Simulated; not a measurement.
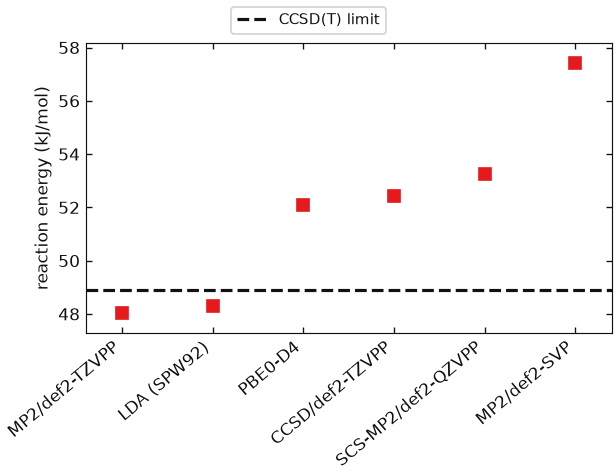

Electronic reaction energy of CH₄F₂Ge ([CH3][GeH]([F])[F]) + NH₃ (N) → CH₆FGeN ([CH3][GeH]([NH2])[F]) + HF (F) (SMILES in brackets) at several levels (functionals in def2-TZVPP unless a basis is named), isolated molecules at PBE0-D4 triple-zeta geometries, minima by their frequencies, no zero-point or thermal terms. The line is frozen-core CCSD(T) at the basis limit (MP2 extrapolated from triple and quadruple zeta, plus CCSD(T) less MP2 in a smaller set). The distance of MP2/def2-TZVPP, CCSD/def2-TZVPP, SCS-MP2/def2-QZVPP and MP2/def2-SVP to the limit includes basis error.

What range do the values span, the line included?

Answer. From 48.0 kJ/mol (MP2/def2-TZVPP) to 57.4 kJ/mol (MP2/def2-SVP).

Which level comes closest to the line (CCSD(T) limit), and which misses most?

Answer. Closest LDA (SPW92) (48.3 kJ/mol), against 48.9 kJ/mol; farthest MP2/def2-SVP (57.4 kJ/mol).

Known limits of this run: no scalar relativity up to krypton; outer-core shells are correlated without core-valence functions, which makes the correlated values less sure.
